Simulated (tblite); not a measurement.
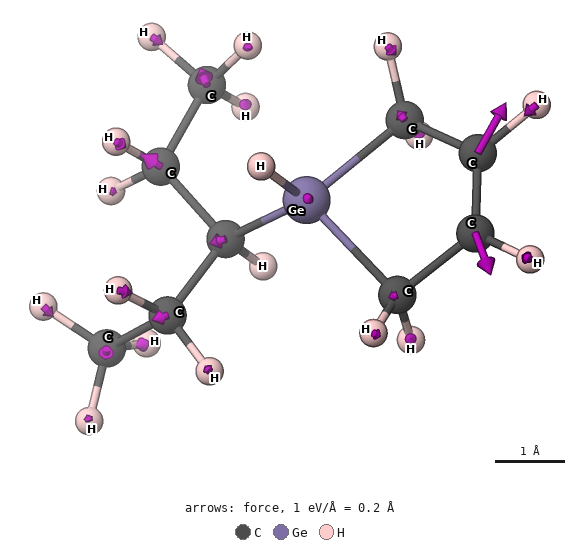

Starting geometry of C9H18Ge with the computed forces as purple arrows. Style: ball-and-stick. Shown at a tilt.

Method: GFN2-xTB geometry optimisation, gas phase in tblite 0.8.0. 

**Is this structure relaxed? If not, where do the atoms go?**

It isn't relaxed: the largest force vector, on a C atom, is 4.37 eV/Å. The final displacements have little in common with the starting forces (cosine between the two patterns 0.15). After 136 geometry steps the energy has fallen by 1.002 eV. An H atom moves most after the best rigid fit: 0.80 Å. Largest moves by element: H 0.80 Å, C 0.37 Å, Ge 0.17 Å. Among the contacts that change: C–Ge 1.902 → 2.019 Å, C–H 1.136 → 1.082 Å, C–C 1.279 → 1.322 Å, C–Ge 1.959 → 1.999 Å. Bond angles that change, for instance: C–C–C 106.7° → 113.7°, C–Ge–H 115.7° → 109.4°, H–C–H 112.6° → 106.7°. Among other motions, torsion angles change about C–Ge by about 25°, C–Ge by about 25°, C–C by about 20°.

Cost: the GFN2-xTB geometry optimisation behind this (28 atoms in its input) needed 6.5 s on one thread of Intel Xeon at 2.5 GHz, with a peak memory of 0.18 GiB. The host was shared with other jobs, which can slow a run.
